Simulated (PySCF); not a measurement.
**Ts calculation, with input and output: CH3OSSi**

The run: ts calculation of CH3OSSi, multiplicity 2, SMILES O=[C]S[SiH3]. Method and program: HF/ANO-pVDZ, UHF (PySCF 2.14.0).

The run did not end well.

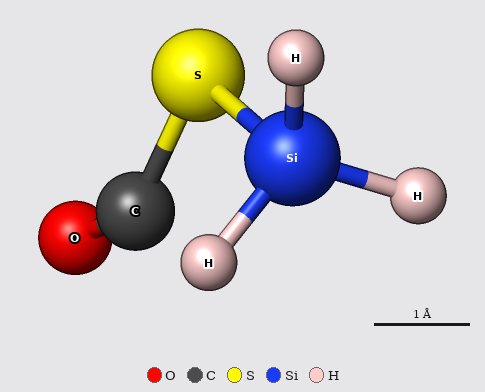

*The input geometry (ball-and-stick view, seen at a tilt).*

Outcome

```csv
quantity,value
outcome,stopped at the time limit
basis functions,79
hardware,"1 thread of Arm Neoverse V2, 24 GiB of memory available, shared host"
wall time,39 min
peak memory,0.19 GiB
```

What went wrong

The run was cut off by its time limit, so the output is incomplete.

Input file (input.py)
```python
# O=[C]S[SiH3]
from pyscf import gto
from pyscf.geomopt.geometric_solver import kernel as optimise

molecule = gto.M(
    atom='geometry.xyz',
    verbose=3,
    max_memory=1860,
    basis='ano-pvdz',
    spin=1,
)

calc0 = molecule.UHF()
calc0.max_cycle = 100
converged, mol_eq = optimise(calc0, maxsteps=60, transition=True, hessian=True)
print('converged:', converged)
print(mol_eq.tostring())

calc0.reset(mol_eq)
molecule = mol_eq
calc0.kernel()
if not calc0.converged:
    calc0 = calc0.newton().run(calc0.mo_coeff, calc0.mo_occ)
energy = calc0.e_tot
print('Final energy', energy)
```

File geometry.xyz
```
7
CH3OSSi
O      2.404831    -0.507647    -2.662479
C      1.614316    -0.068093    -1.902098
S      1.293910    -0.277310    -0.252890
Si    -0.469800     1.031430    -0.122420
H     -0.182220     2.059340    -1.109100
H     -0.496770     1.537740     1.243020
H     -1.611710     0.186940    -0.434950
```

Run as:
```bash
OMP_NUM_THREADS=1 python input.py
```

What the program printed
```
WARN: HOMO -0.0888148000930551 >= LUMO -0.0888148000930551

converged SCF energy = -800.978796338027  <S^2> = 0.76807719  2S+1 = 2.0179962
```
